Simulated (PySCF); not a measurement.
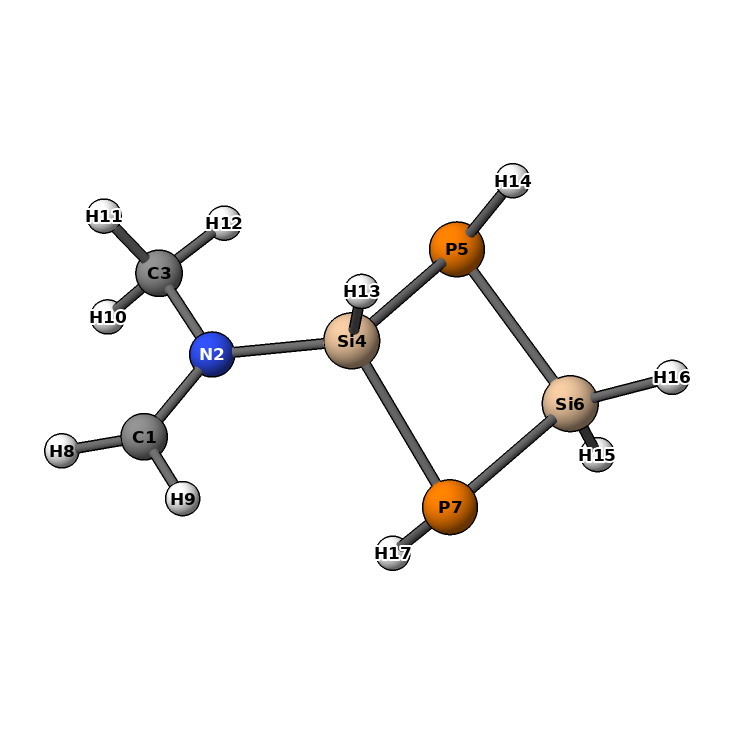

The questions are on Mulliken spin populations. The species is neutral and a spin doublet. Computed geometry: GFN2-xTB optimisation. No frequency run is at hand to confirm it as a minimum. Method: UKS B3LYP, pcH-1 on C H N P Si, non-relativistic (PySCF 2.14.0).

List the Mulliken spin populations.

```
atom  value (e)
  C1       0.86
  N2       0.13
  C3      −0.02
 Si4       0.03
  P5       0.00
 Si6       0.00
  P7       0.02
  H8      −0.04
  H9      −0.04
 H10       0.02
 H11       0.02
 H12       0.00
 H13       0.02
 H14       0.00
 H15       0.00
 H16       0.00
 H17       0.00
```

Mulliken values depend strongly on the basis set. The geometry is semi-empirical. Around P, Si such bond lengths and angles can be off by a tenth of an ångström or more and by several degrees, and values that hang on the shape move with them.

The PySCF run behind this (17 atoms in its input) needed 1.9 min on one thread of Intel Xeon at 2.6 GHz, with a peak memory of 1.1 GiB. The host was shared with other jobs, which can slow a run.
